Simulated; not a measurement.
# SiB2: the cost of one run

Computed with an electronic-structure code (DFT PBE, scalar-relativistic, plane waves, PAW, unless a step's input says otherwise).

## Step 1: The system as given

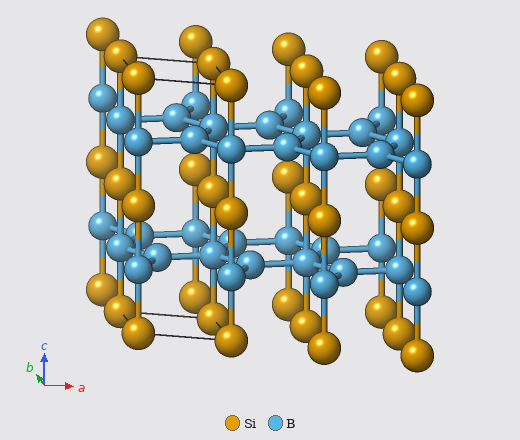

The starting structure, seen slightly off an axis (silicon amber, boron blue). 3×2×1 cells are drawn. Atoms on the faces are drawn again on the opposite ones.

Coordinates:

```xyz
6
Lattice="2.9832 0.0000 0.0000 -1.4916 2.5835 0.0000 0.0000 0.0000 7.9154" Properties=species:S:1:pos:R:3 pbc="T T T"
Si    0.0000    0.0000    0.0000
Si    0.0000    0.0000    3.9577
B     0.0000    1.7223    1.9789
B     1.4916    0.8612    5.9366
B     0.0000    0.0000    1.9789
B     0.0000    0.0000    5.9366
```

The cell was relaxed beforehand at this level, from a generated guess; it is a trial structure. At a tolerance of 0.05 Å it has space group P6_3/mmc (No. 194); it has 10.17 Å³/atom, an uncorrected energy of +0.50 eV/atom over the elements.

## Step 2: Bands, states and charges

File input.yaml:

```yaml
crystal:
  lattice:
    - [2.9831612083, 0.0, 0.0]
    - [-1.4915806042, 2.58349339, 0.0]
    - [0.0, 0.0, 7.9154342996]
  atoms:
    - { symbol: Si, position: [0.0, 0.0, 0.0] }
    - { symbol: Si, position: [0.0, 0.0, 0.5] }
    - { symbol: B, position: [0.3333333333, 0.6666666667, 0.25] }
    - { symbol: B, position: [0.6666666667, 0.3333333333, 0.75] }
    - { symbol: B, position: [0.0, 0.0, 0.25] }
    - { symbol: B, position: [0.0, 0.0, 0.75] }
basis:
  ecutwfc: 420
kpoints:
  mp_grid: { grid: [12, 12, 6] }
  band_path:
    path:
      - [[0.0, 0.0, 0.0], [0.5, 0.0, 0.0], [0.33333333, 0.33333333, 0.0], [0.0, 0.0, 0.0], [0.0, 0.0, 0.5], [0.5, 0.0, 0.5], [0.33333333, 0.33333333, 0.5], [0.0, 0.0, 0.5]]
      - [[0.5, 0.0, 0.5], [0.5, 0.0, 0.0]]
      - [[0.33333333, 0.33333333, 0.5], [0.33333333, 0.33333333, 0.0]]
    npoints: 14
hamiltonian:
  xc: pbe
scf:
  occupations: { method: gaussian, width: 0.1 }
  n_extra_bands: 15
output:
  forces: true
  stress: true
  eigenvalues: true
  populations: true
  dos: { projected: true, de: 0.02, nscf_kmesh: { grid: [15, 15, 8] } }
  bader: true
```

The run is started by

```sh
$ dft run input.yaml --threads 1 --pin off --max-ram 2560MiB --backend cpu --events-out ev --progress --plain --runs-dir out
```

**Question.** How long does this run take on 1 thread of Arm Neoverse V2, shared host, and how much memory does it need?

About 69 s, with a peak of 0.38 GiB.
